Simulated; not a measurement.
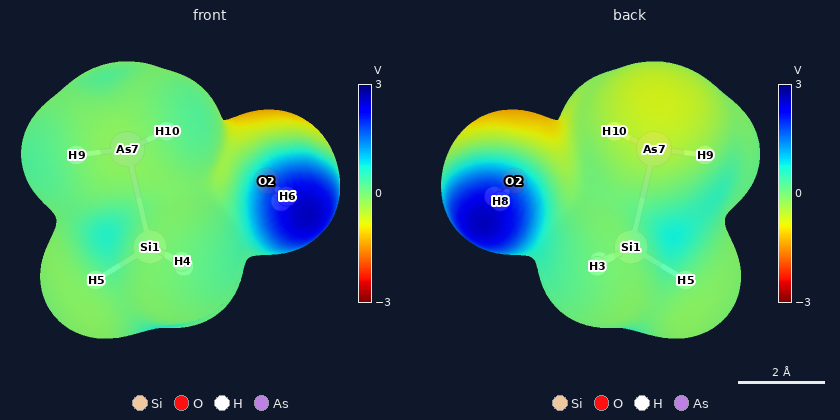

Figure 1: AsH₅Si···H₂O. The molecular electrostatic potential painted on the density surface at 0.002 e/bohr³, seen from the front and from behind; red is negative and blue positive.

The product side of a reaction path; geometry: PBE0-D4/def2-TZVP.

The calculation used RKS PBE0-D4/def2-TZVPP.

```yaml
atoms:
  - { symbol: Si, position_ang: [0.2739, 0.5958, -1.0030] }
  - { symbol: O, position_ang: [-1.3886, -0.0843, 1.5916] }
  - { symbol: H, position_ang: [-1.1846, 0.8091, -1.1931] }
  - { symbol: H, position_ang: [0.7716, 1.5547, 0.0180] }
  - { symbol: H, position_ang: [0.9356, 0.9125, -2.2992] }
  - { symbol: H, position_ang: [-1.1203, 0.6463, 2.1539] }
  - { symbol: As, position_ang: [0.7113, -1.6705, -0.4884] }
  - { symbol: H, position_ang: [-2.2493, 0.1652, 1.2466] }
  - { symbol: H, position_ang: [2.1522, -1.5578, -0.9735] }
  - { symbol: H, position_ang: [1.0981, -1.3711, 0.9471] }
```

> Where is the surface potential most negative and most positive?

The most negative region (about −1.3 V) lies over O2, the most positive (about +2.6 V) over H6 and H8. O2 is a likely acceptor of a hydrogen bond.

The PBE0-D4/def2-TZVPP run behind this (10 atoms in its input) took 2.1 s of wall time on 4 threads of Arm Neoverse V2. The command was `dft run in.yaml --threads 4 --pin off --events-out ev --progress --plain --max-ram 9574MiB`. The host was shared with other jobs. The program was a development build.
